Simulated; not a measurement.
# How the lattice of SiTe₂ takes up heat

A single layer of SiTe₂ with a hexagonal cell, 3.2 Å from its lowest to its highest nuclei, a = 3.714 Å in the plane. The phonons behind the curve were computed with LDA by density-functional perturbation theory on 6 × 6 × 1 wavevectors (a plane-wave cutoff of 420 eV and 18 × 18 × 1 k-points).

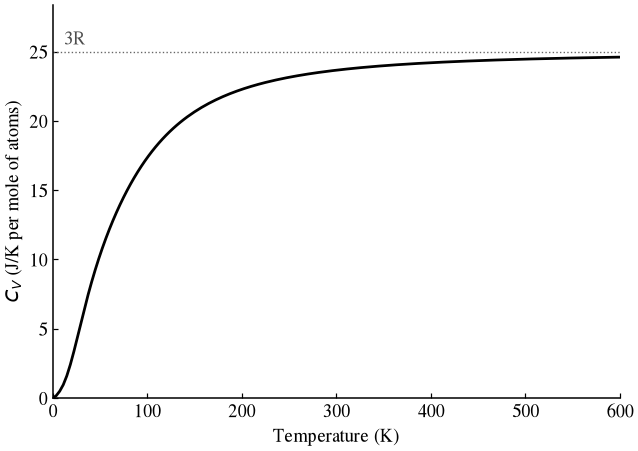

At 300 K the heat capacity is 23.7 J/K per mole of atoms, 95 % of the classical 3R = 24.9. It passes half of the classical value at 62 K. The highest phonon frequency is 316 cm⁻¹, which corresponds to 455 K: far below that temperature the stiffest modes are hardly excited. All of this is harmonic, at constant volume.

Measured cost: 18 min on 8 threads of Arm Neoverse V1, shared host (DFPT phonons, LDA, SiTe2, 3 atoms, k-mesh 18×18×1, cutoff 420 eV, q-mesh 6×6×1).
